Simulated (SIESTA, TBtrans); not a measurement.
# 2 layers of MgO(001) between Fe(100) leads (relaxed at zero bias, lead layers held): electron transport, part 5 of 5

A study of how the conductance of 2 layers of MgO(001) between Fe(100) leads (relaxed at zero bias, lead layers held) changes with the level of theory. The current runs along the third cell vector; the first and last atoms are layers of the leads.

SIESTA 5.4.2 and TBtrans 5.4.2; PBE, numerical atomic orbitals (DZP), PseudoDojo norm-conserving files converted to PSML; other levels are named step by step (the session's first sound run).

So far, conductance (G₀): step 5 (T(E) at 0 V, case PBE, DZP, periodic) 0.0505.

## (7) Transmission at zero bias, case basis SZP

This step: PBE, numerical atomic orbitals (SZP), PseudoDojo norm-conserving files converted to PSML; Hamiltonian of the periodic cell between leads' self-energies (TBtrans 5.4.2).

The input, TBT.fdf:

```
TS.Voltage 0 eV
TBT.HS DEV.TSHS
%block TBT.k
  18 0 0 0.0
  0 18 0 0.0
  0 0 1 0.0
%endblock TBT.k
%block TBT.Contour.line
  from -1.02 eV to 1.02 eV
  delta 0.04 eV
  method mid-rule
%endblock TBT.Contour.line
TBT.T.Bulk true
TBT.DOS.Gf true
TBT.T.Eig 0
TBT.Elecs.Eta 0.0001 eV
%include DEV.fdf
```

On the command line:

```
OMP_NUM_THREADS=1 mpirun -n 4 tbtrans TBT.fdf > szp.tbt0.out
```

Log:

```text
[set-up: chosen lines alone; mixer, timer, moment and ruler lines and repeats of a warning are left out throughout]
                           *  WELCOME TO TBtrans  *
reinit: Reading from file TBT.fdf
reinit: System Label: DEV
tbt: Number of transport k-points = 164
tbt: Electronic temperature (reference)             =  300.0000 K
tbt: No applied bias
tbt:           >> Electrodes <<
tbt: >> Left
tbt:   Chemical shift                               =    0.000000 eV
tbt:   Electronic temperature                       =  300.000000 K
[...]
Left principal cell is perfect!
 Right principal cell is perfect!
Region (8): [A]-device
  [ 7 -- 14 ]
  [ 1 -- 6 ]
  [ 15 -- 20 ]
  [ 10 -- 14 ]
Region (3): [TRI] device region
tbt: [memory] sum of electrode and sparse: 5.983 MB
tbt: Estimated file size of DEV.TBT_UP.nc: 7.827 MB
[...]
Currents (ensure entire Fermi function window):
Left -> Right, V [V] / I [A]:  0.00000     V /  0.00000     A
Left -> Right, V [V] / P [W]:  0.00000     V /  0.00000     W
[...]
tbt: Estimated file size of DEV.TBT_DN.nc: 7.827 MB
[...]
Currents (ensure entire Fermi function window):
Left -> Right, V [V] / I [A]:  0.00000     V /  0.00000     A
Left -> Right, V [V] / P [W]:  0.00000     V /  0.00000     W
```

Elapsed: 6.4 min, on 4 MPI ranks of Intel Xeon Platinum 8259CL at 2.50GHz (Skylake/Cascade Lake), shared host; peak memory 0.28 GiB.

This step gave:

```yaml
transmission_of_spin_up: 0.06956
transmission_of_spin_down: 0.04245
open_channels_spin_up: 2.047
open_channels_spin_down: 0.6721
conductance: 0.05295 G₀
conductance_per_area: 5.12e13 S/m²
```

Each spin. Transmission against energy, zero at the Fermi level:

| energy (eV) | up | down |
| --- | --- | --- |
| -1.000 | 0.0981 | 0.0301 |
| -0.960 | 0.100 | 0.0294 |
| -0.800 | 0.0935 | 0.0350 |
| -0.760 | 0.101 | 0.0395 |
| -0.600 | 0.0845 | 0.0282 |
| -0.400 | 0.0828 | 0.00366 |
| -0.320 | 0.111 | 0.00196 |
| -0.200 | 0.0732 | 0.00132 |
| -0.040 | 0.0697 | 0.0657 |
| 0.000 | 0.0696 | 0.0424 |
| 0.200 | 0.0666 | 5.2e-4 |
| 0.400 | 0.0663 | 0.00127 |
| 0.600 | 0.0658 | 0.00388 |
| 0.800 | 0.0647 | 0.00388 |
| 1.000 | 0.0643 | 0.0209 |

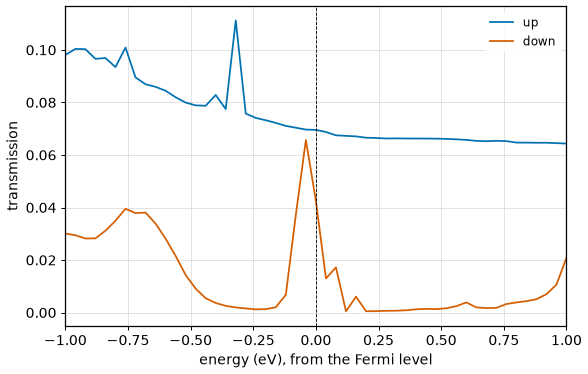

Transmission, plotted against energy.

The conductance is 0.0529 G0, 4.8 % over that of the case PBE, DZP, periodic. Per area that is a resistance of 0.0195 Ω µm².

## (8) Levels compared

This step: transmission of one junction over levels of basis, functional and code, with cost (SIESTA post-processed).

The levels are set side by side. They share one geometry, unless a row names other leads, so they differ by the settings that each row names.

Times from shared hosts. Ladder, by row:

| level | program | T at E_F, sum over listed spins | conductance (G0) | r.m.s. of T(E) from the first row | core-minutes, all zero-bias steps |
| --- | --- | --- | --- | --- | --- |
| PBE, DZP, periodic | TBtrans | 0.1153 | 0.05052 | 0 | 110.6 |
| basis SZP | TBtrans | 0.112 | 0.05295 | 0.01632 | 58.44 |

1e-10 stands for smaller values and for energies where a level's lead has no channel. Transmission against energy, zero at the Fermi level:

| energy (eV) | PBE, DZP, periodic | basis SZP |
| --- | --- | --- |
| -1.000 | 0.0835 | 0.128 |
| -0.880 | 0.0920 | 0.125 |
| -0.760 | 0.117 | 0.140 |
| -0.720 | 0.123 | 0.127 |
| -0.640 | 0.108 | 0.120 |
| -0.520 | 0.0866 | 0.0943 |
| -0.400 | 0.0774 | 0.0865 |
| -0.280 | 0.0753 | 0.0773 |
| -0.160 | 0.0711 | 0.0743 |
| -0.040 | 0.102 | 0.135 |
| 0.000 | 0.115 | 0.112 |
| 0.040 | 0.0903 | 0.0818 |
| 0.080 | 0.114 | 0.0847 |
| 0.160 | 0.0666 | 0.0732 |
| 0.280 | 0.0672 | 0.0670 |
| 0.400 | 0.0669 | 0.0675 |
| 0.520 | 0.0671 | 0.0678 |
| 0.640 | 0.0686 | 0.0674 |
| 0.760 | 0.0686 | 0.0686 |
| 0.880 | 0.0729 | 0.0697 |
| 1.000 | 0.0767 | 0.0853 |

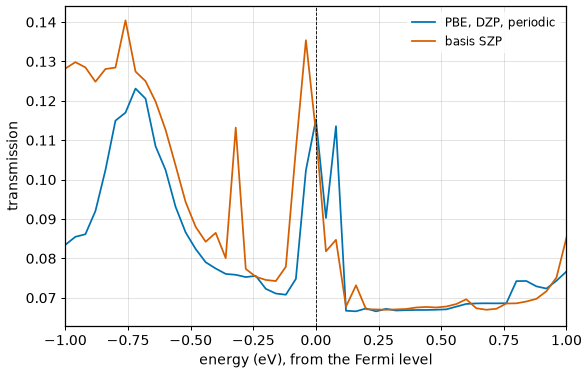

Transmission, plotted against energy.

## (9) What came out

| Item | Value |
| --- | --- |
| conductance, PBE, DZP, periodic | 0.0505 G₀ |
| conductance, basis SZP | 0.0529 G₀ |
| largest force component left on a free atom in the relaxation shown, at its settings | 0.0827 eV/Å |

**Reading.** The conductance is 0.0505 G0 by PBE, DZP, periodic and spans 0.0505 (PBE, DZP, periodic) to 0.0529 G0 (basis SZP) over the 2 levels of the ladder counted here; side tests aren't counted. So the choice hardly matters here. In the case PBE, DZP, periodic the junction passes 3.6 % of what the lead's channels allow. Its spin polarisation (up − down)/(up + down) at the Fermi level is 16 %, and it runs from 16 to 81 % within 0.08 eV. Among rungs that give a conductance the cost spans 58 to 111 core-minutes on shared hosts, where costs within about 30 % count as alike and the number of cycles enters too; among the ladder's rungs the cheapest within 10 % of the conductance by PBE, DZP, periodic is basis SZP, a match at the Fermi level that need not hold over the whole curve. In the case basis SZP T(E), summed over spins, doesn't run one way near the Fermi level; it lies from 0.082 to 0.14 within 0.08 eV. The transverse mesh and the energy step were not refined, so the conductance is not shown to be converged. The barrier is strained to the lead's lattice, with one termination and registry; semilocal functionals give it too small a gap. Of the session's 8 records, 1 is not shown: repeated electrode runs and relaxations, cycles of the same form as earlier ones, some side tests of settings, or summaries that rest on unsound runs.

[Logs are printed without paths, hosts, clocks, repeated set-up lines and the standing remarks that a program may print on its own settings, such as how far it seeks lower states.]

[Hosts, paths, dates, database ids (printed as entryN), source tags and the programs' standing remarks are cut or masked in the printed files.]

[The hand estimate by Mott's formula is printed only where it lies within 25 % of the full integral.]
